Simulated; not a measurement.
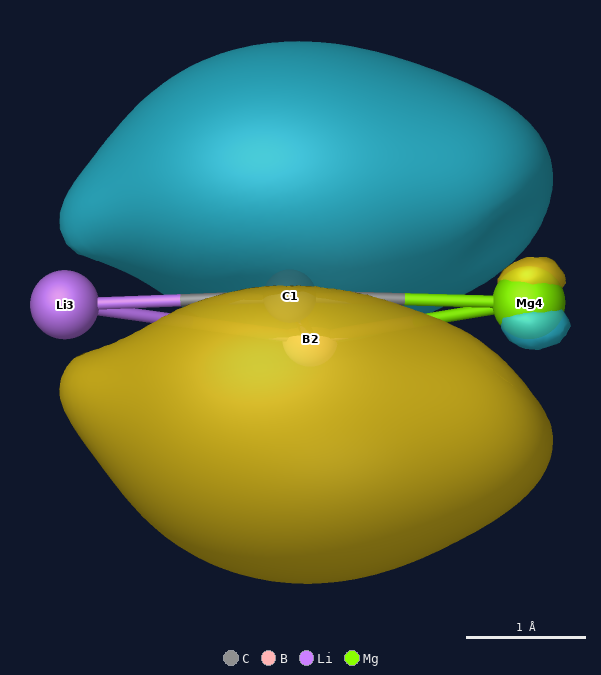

CBLiMg. The HOMO−1 at ±0.06 Å⁻³ᐟ² (yellow and cyan are the two phases), seen from one side.

Geometry: B3LYP-D4/def2-TZVP.

Level of theory: isolated molecule in a Gaussian basis; Kohn-Sham density functional theory, functional PBE0.

```xyz
4

C    -1.7457    1.2863    2.0591
B    -1.0835    2.3470    2.6487
Li   -2.2519    2.4514    0.6201
Mg   -0.9860    0.4690    3.7529
```

Question: What is the character of this orbital?

Answer: By Hirshfeld shares it lies mainly on C1 (about 50 %), B2 (about 35 %) and Mg4 (about 10 %); it changes sign across the molecular plane (π type); π-bonding across C1–B2 and B2–Mg4. Its energy is −5.55 eV.

Cost: the run behind this (4 atoms in its input) took 10 s on one thread of Intel Xeon at 2.5 GHz (Skylake/Cascade Lake). The host was shared, and the program was a development build.
